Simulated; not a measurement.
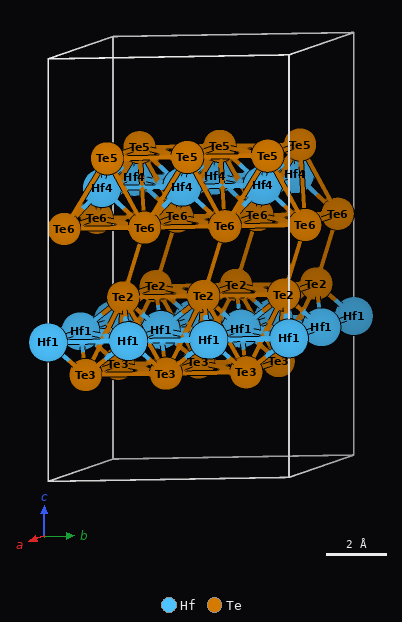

The structure (ball-and-stick view of the 2 × 3 repeat of the cell, with the vacuum cut short, seen slightly off an axis; atoms are numbered from 1 in the order of the input).

**HfTe$_{2}$: a failed or faulty run and its cure**

System: HfTe$_{2}$ (slab, 6 atoms in the cell).
Method of run A: DFT, PBE, dispersion d3bj, plane waves, PAW, PAW set soft_1, no spin polarisation.

Some settings of this run were made unusual or wrong on purpose. Text and figures count atoms from 1; the logs count them from 0 in places.

**The input, run A**
```yaml
crystal:
  lattice:
    - [2.73337853, 0.0, 0.0]
    - [-1.36668926, 2.36717524, 0.0]
    - [0.0, 0.0, 17.27598657]
  atoms:
    - { symbol: Hf, position: [0.0, 0.0, 0.2550648338] }
    - { symbol: Te, position: [0.3333333333, 0.6666666667, 0.3277956522] }
    - { symbol: Te, position: [0.6666666667, 0.3333333333, 0.1823340153] }
    - { symbol: Hf, position: [1.1666666667, 1.3333333333, 0.5415314425] }
    - { symbol: Te, position: [0.8333333333, 0.6666666667, 0.614262261] }
    - { symbol: Te, position: [0.5, 1.0, 0.468800624] }
basis:
  ecutwfc: 420
kpoints:
  mp_grid: { grid: [9, 9, 1] }
hamiltonian:
  xc: pbe
  pseudopotentials: { kind: paw, paw: { folder: soft_1 } }
  dispersion: d3bj
scf:
  occupations: { method: gaussian, width: 0.1 }
  max_iter: 50
output:
  forces: true
  eigenvalues: true
efield:
  axis: 3
  dipole_correction: true
  ramp_width: 0.04
```

Launched with:
```bash
dft run input.yaml --threads 2 --pin off --max-ram 6144MiB --backend cpu --events-out ev --progress --plain --runs-dir out
```

Hardware: 2 threads of Arm Neoverse N1, 98 GiB of memory available, shared host.

**Output, shortened to warnings, some set-up lines, iterations and results (run A)**
```
WARN: efield: at this solve's end the planar-averaged density reaches 3.63e-4 e/Å³ inside the ramp window [0.8204, 0.9762] (bound 1e-5 e/Å³); the window's nearer edge stands 3.56 Å from this solve's nearest atom along the axis. Its work functions, free energy, forces, stress, dipole, levels and responses can be off, and this figure does not tell by how much. The cell may have no vacuum along …
Basis set: ecut = 420 eV, 2163 PW (Γ), exchange–correlation on 40×40×240 points (8 copies of the dense FFT grid, shifted against one another)
Symmetry: 2 space group operations
k-points: 25 of 81 (time reversal used)
Initial density: superposition of atomic densities (neutral atoms: chi_scale 0, normalization atom)
[...]
SCF iter   1: F=—  HF=-59300.603093 eV  |F-HF|=—  |Δ(HF+E_count)|=         —  Δρ=1.22e-1  dr2=7.88e1  ethr=3.10e-3  p=0.000 e·Å  D=2.73e-6 V/Å  ΔV_dip=-0.00 eV  …
SCF iter   2: F=—  HF=-59293.259119 eV  |F-HF|=—  |Δ(HF+E_count)|=    7.34e0  Δρ=1.31e-1  dr2=2.88e1  ethr=3.10e-3  p=0.009 e·Å  D=1.53e-2 V/Å  ΔV_dip=-0.26 eV  …
SCF iter   3: F=—  HF=-59287.240993 eV  |F-HF|=—  |Δ(HF+E_count)|=    6.02e0  Δρ=3.63e-2  dr2=7.24e0  ethr=3.10e-3  p=0.006 e·Å  D=9.85e-3 V/Å  ΔV_dip=-0.17 eV  …
SCF iter   4: F=—  HF=-59287.012887 eV  |F-HF|=—  |Δ(HF+E_count)|=   2.28e-1  Δρ=3.70e-2  dr2=4.86e0  ethr=3.10e-3  p=0.007 e·Å  D=1.06e-2 V/Å  ΔV_dip=-0.18 eV  …
SCF iter   5: F=—  HF=-59285.959249 eV  |F-HF|=—  |Δ(HF+E_count)|=    1.05e0  Δρ=9.56e-3  dr2=8.83e-1  ethr=3.10e-3  p=0.007 e·Å  D=1.08e-2 V/Å  ΔV_dip=-0.19 eV  …
[... 5 lines ...]
SCF iter  11: F=—  HF=-59285.930149 eV  |F-HF|=—  |Δ(HF+E_count)|=   4.22e-6  Δρ=4.03e-5  dr2=6.95e-6  ethr=2.01e-7  p=0.000 e·Å  D=7.14e-4 V/Å  ΔV_dip=-0.01 eV  …
SCF iter  12: F=—  HF=-59285.930159 eV  |F-HF|=—  |Δ(HF+E_count)|=   9.59e-6  Δρ=1.43e-5  dr2=1.25e-6  ethr=5.99e-9  p=0.000 e·Å  D=4.32e-4 V/Å  ΔV_dip=-0.01 eV  …
SCF iter  13: F=—  HF=-59285.930170 eV  |F-HF|=—  |Δ(HF+E_count)|=   1.14e-5  Δρ=8.57e-6  dr2=2.70e-7  ethr=1.08e-9  p=0.000 e·Å  D=3.76e-4 V/Å  ΔV_dip=-0.01 eV  …
SCF iter  14: F=-59285.930170 eV  HF=-59285.930170 eV  |F-HF|=1.20e-7  |Δ(HF+E_count)|=   1.62e-7  Δρ=6.29e-6  dr2=7.26e-8  ethr=1.00e-12  p=0.000 e·Å  D=3.25e-4 V/Å  …
SCF 1 converged in 14 iterations: F = -59285.930170 eV  dr2 = 7.26e-8
SCF converged after 14 iterations
Free energy (F): -59285.930170 eV
Harris-Foulkes:  -59285.930170 eV  (|F-HF|=1.20e-7)
Internal energy: -59285.913237 eV  (E = F + TS)
E sigma→0 (E₀):  -59285.921704 eV
Entropy (-TS):   -0.016933 eV (-2.822 meV/atom)
Fermi energy:    19.370428 eV
Dipole field:    D = 0.000323 V/Å  (p = 0.000200 e·Å, saw-weighted, corrected)
Work function:   Φ+ = 4.3759 eV (in doubt: plateau slope 3.4e-2 eV/Å)   Φ− = 4.3827 eV (in doubt: plateau slope 2.7e-2 eV/Å)
Levels:          The Fermi level and band energies are counted from a zero that moves with the ramp; work functions are not
Vacuum region:   at the solve's end the planar-averaged density reaches 3.63e-4 e/Å³ inside the ramp window [0.8204, 0.9762] (bound 1e-5 e/Å³)
--- Per-component energies (eV) ---
  E_band       = -555.472990
  E_kinetic    = 1834.162900
  E_local      = -132204.337001  (includes V_loc(G=0)·N_el)
  E_nonlocal   = 432.673414
  E_hartree    = 66140.469165
  E_xc         = -1121.059893
  E_vxc        = -1047.352536  (∫ρ·V_xc dr)
  E_paw        = -34156.744880  (= ΣΔE_a)
  E_vpaw       = -1851.569180  (= ΣTr[D̂ρ^β])
  E_aug_tail   = 0.000614  (compensation charges beyond the density's cutoff)
  E_efield     = 0.000000  (sawtooth field / dipole correction)
  E_vefield    = 0.000000  (∫n·V_field dr)
  E_ewald      = 39794.702461
  E_disp       = -5.780018  (pairwise vdW)
  E_smearing   = -0.016933  (= −TS)
  E_closure    = -0.000000  (closes the sum)
  Σ components = -59285.930170   (vs F -59285.930170, Δ=0.00e0)
--- Forces (eV/Å), atoms counted from 1 ---
  atom   1  Hf     0.00000000     0.20263733     1.96930574
  atom   2  Te    -0.00000000    -1.08637261    37.04090496
  atom   3  Te     0.00000000     0.00424240   -43.84888299
  atom   4  Hf    -0.00000000    -0.35582930    -1.47846387
  atom   5  Te     0.00000000     0.02478720    43.67681903
  atom   6  Te     0.00000000     1.21053276   -37.35964888
  max |Σ_I F_I| component: 3.40e-5 eV/Å
```

What should be changed in this input?

Answer. A setting was made wrong on purpose: a lattice far too small (`crystal.lattice`). The atoms are squeezed together and the pressure is enormous. The run converged all the same; its numbers are those of the faulty input and shouldn't be used. Warnings of the run: the density in the vacuum is higher than it should be, so vacuum levels may be off.

A run of the same system that converges differs from this input as follows (lines with − go, lines with + come):
```diff
-    - [2.73337853, 0.0, 0.0]
-    - [-1.36668926, 2.36717524, 0.0]
-    - [0.0, 0.0, 17.27598657]
+    - [3.9048264676, 0.0, 0.0]
+    - [-1.9524132338, 3.3816789183, 0.0]
+    - [0.0, 0.0, 24.6799808171]
-  max_iter: 50
```

**Output, shortened to warnings, some set-up lines, iterations and results (run B)**
```
Basis set: ecut = 420 eV, 6479 PW (Γ), exchange–correlation on 54×54×360 points (8 copies of the dense FFT grid, shifted against one another)
Symmetry: 2 space group operations
k-points: 25 of 81 (time reversal used)
Initial density: superposition of atomic densities (neutral atoms: chi_scale 0, normalization atom)
[...]
SCF iter   1: F=—  HF=-59372.102464 eV  |F-HF|=—  |Δ(HF+E_count)|=         —  Δρ=2.12e-2  dr2=2.08e0  ethr=1.80e-3  p=-0.000 e·Å  D=-1.95e-7 V/Å  ΔV_dip=0.00 eV  …
SCF iter   2: F=—  HF=-59372.168077 eV  |F-HF|=—  |Δ(HF+E_count)|=   6.56e-2  Δρ=1.62e-2  dr2=1.44e0  ethr=1.79e-3  p=0.001 e·Å  D=7.12e-4 V/Å  ΔV_dip=-0.02 eV  …
SCF iter   3: F=—  HF=-59371.662456 eV  |F-HF|=—  |Δ(HF+E_count)|=   5.06e-1  Δρ=4.37e-3  dr2=8.47e-2  ethr=1.24e-3  p=0.000 e·Å  D=1.29e-4 V/Å  ΔV_dip=-0.00 eV  …
SCF iter   4: F=—  HF=-59371.627126 eV  |F-HF|=—  |Δ(HF+E_count)|=   3.53e-2  Δρ=1.63e-3  dr2=1.57e-2  ethr=7.30e-5  p=0.000 e·Å  D=2.39e-4 V/Å  ΔV_dip=-0.01 eV  …
SCF iter   5: F=—  HF=-59371.623356 eV  |F-HF|=—  |Δ(HF+E_count)|=   3.77e-3  Δρ=4.24e-4  dr2=6.28e-4  ethr=1.36e-5  p=0.000 e·Å  D=2.07e-4 V/Å  ΔV_dip=-0.01 eV  …
SCF iter   6: F=—  HF=-59371.623555 eV  |F-HF|=—  |Δ(HF+E_count)|=   2.00e-4  Δρ=1.22e-4  dr2=2.87e-5  ethr=5.42e-7  p=0.000 e·Å  D=2.39e-4 V/Å  ΔV_dip=-0.01 eV  …
SCF iter   7: F=—  HF=-59371.623617 eV  |F-HF|=—  |Δ(HF+E_count)|=   6.20e-5  Δρ=4.25e-5  dr2=2.24e-6  ethr=2.48e-8  p=0.000 e·Å  D=2.21e-4 V/Å  ΔV_dip=-0.01 eV  …
SCF iter   8: F=—  HF=-59371.623624 eV  |F-HF|=—  |Δ(HF+E_count)|=   6.40e-6  Δρ=8.76e-6  dr2=3.73e-7  ethr=1.93e-9  p=0.000 e·Å  D=2.37e-4 V/Å  ΔV_dip=-0.01 eV  …
SCF iter   9: F=-59371.623624 eV  HF=-59371.623624 eV  |F-HF|=7.30e-9  |Δ(HF+E_count)|=   2.07e-8  Δρ=2.10e-6  dr2=3.15e-8  ethr=8.62e-11  p=0.000 e·Å  D=2.23e-4 V/Å  …
SCF 1 converged in 9 iterations: F = -59371.623624 eV  dr2 = 3.15e-8
SCF converged after 9 iterations
Free energy (F): -59371.623624 eV
Harris-Foulkes:  -59371.623624 eV  (|F-HF|=7.30e-9)
Internal energy: -59371.612593 eV  (E = F + TS)
E sigma→0 (E₀):  -59371.618108 eV
Entropy (-TS):   -0.011031 eV (-1.838 meV/atom)
Fermi energy:    3.868856 eV
Dipole field:    D = 0.000241 V/Å  (p = 0.000434 e·Å, saw-weighted, corrected)
Work function:   Φ+ = 4.7645 eV   Φ− = 4.7704 eV
Levels:          The Fermi level and band energies are counted from a zero that moves with the ramp; work functions are not
--- Per-component energies (eV) ---
  E_band       = -2137.808160
  E_kinetic    = 1500.529940
  E_local      = -106615.166714  (includes V_loc(G=0)·N_el)
  E_nonlocal   = 386.212493
  E_hartree    = 52606.495023
  E_xc         = -1019.976297
  E_vxc        = -913.672692  (∫ρ·V_xc dr)
  E_paw        = -34083.840584  (= ΣΔE_a)
  E_vpaw       = -1708.659806  (= ΣTr[D̂ρ^β])
  E_aug_tail   = 0.000522  (compensation charges beyond the density's cutoff)
  E_efield     = 0.000000  (sawtooth field / dipole correction)
  E_vefield    = 0.000000  (∫n·V_field dr)
  E_ewald      = 27856.291720
  E_disp       = -2.158696  (pairwise vdW)
  E_smearing   = -0.011031  (= −TS)
  E_closure    = 0.000000  (closes the sum)
  Σ components = -59371.623624   (vs F -59371.623624, Δ=0.00e0)
--- Forces (eV/Å), atoms counted from 1 ---
  atom   1  Hf     0.00000000    -0.02293962     0.08741710
  atom   2  Te    -0.00000000    -0.05911124    -0.11480895
  atom   3  Te     0.00000000    -0.00424348     0.00657841
  atom   4  Hf    -0.00000000     0.02712792    -0.07061051
  atom   5  Te    -0.00000000     0.00375405    -0.01434706
  atom   6  Te     0.00000000     0.05541321     0.10576087
  max |Σ_I F_I| component: 1.01e-5 eV/Å
```

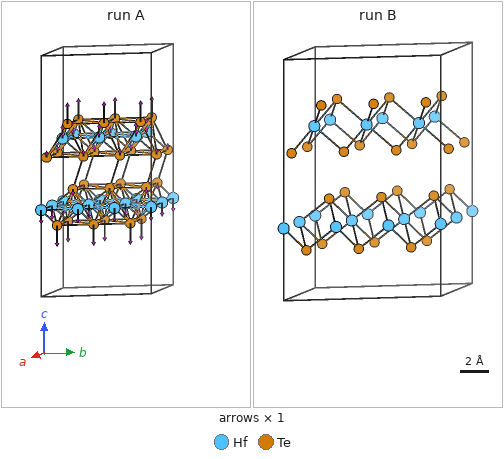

The two input geometries at one scale (ball-and-stick view of the 2 × 3 repeat of the cell, with the vacuum cut short, seen slightly off an axis). The pink arrows on the first give the shifts of the atoms relative to the cell, at true length. The largest moves relative to the cell, 1.60 Å, are those of Te atoms. Largest moves by element: Te 1.60 Å, Hf 1.06 Å. In the plane the drawn cell goes a 5.467 → 7.810 Å (+42.9 %), b 8.200 → 11.714 Å (+42.9 %). Among the contacts that change: Te–Te 2.967 → 4.239 Å, Te–Te 2.733 → 3.905 Å, Hf–Hf 2.733 → 3.905 Å, Te–Te 2.561 → 3.658 Å.

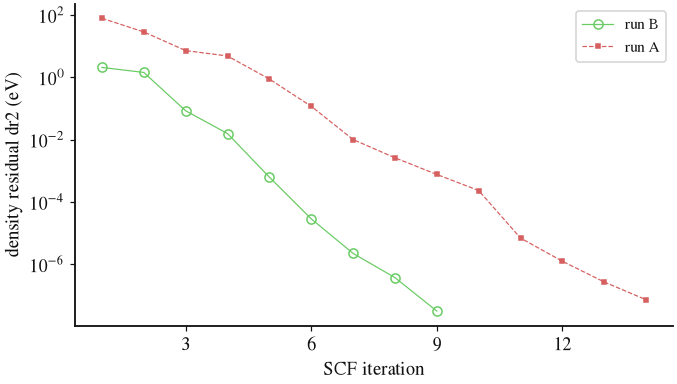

Convergence of the two runs: density residual dr2 against the SCF iteration. Run B takes 9 iterations in all, and run A takes 14.

**The two runs side by side**

```tsv
quantity	run A	run B
outcome	converged	converged
free energy per atom (eV)	−9880.9884	−9895.2706
energy per atom, smearing taken to zero (eV)	−9880.9870	−9895.2697
gap on the mesh (eV)	0.00	0.00
work function (eV)	–	4.76
largest force (eV/Å)	43.849	0.129
SCF iterations	14	9
irreducible k-points	25	25
plane waves at Γ	2163	6479
wall time (shared host)	48 s	53 s
```

With the same functional and potentials, run B lies 14282.2 meV per atom lower. The largest force goes from 43.849 to 0.129 eV/Å. The SCF takes 9 iterations against 14. The plane waves at Γ go from 2163 to 6479.

Notes on run B: Spin–orbit coupling is left out, which matters for Hf.
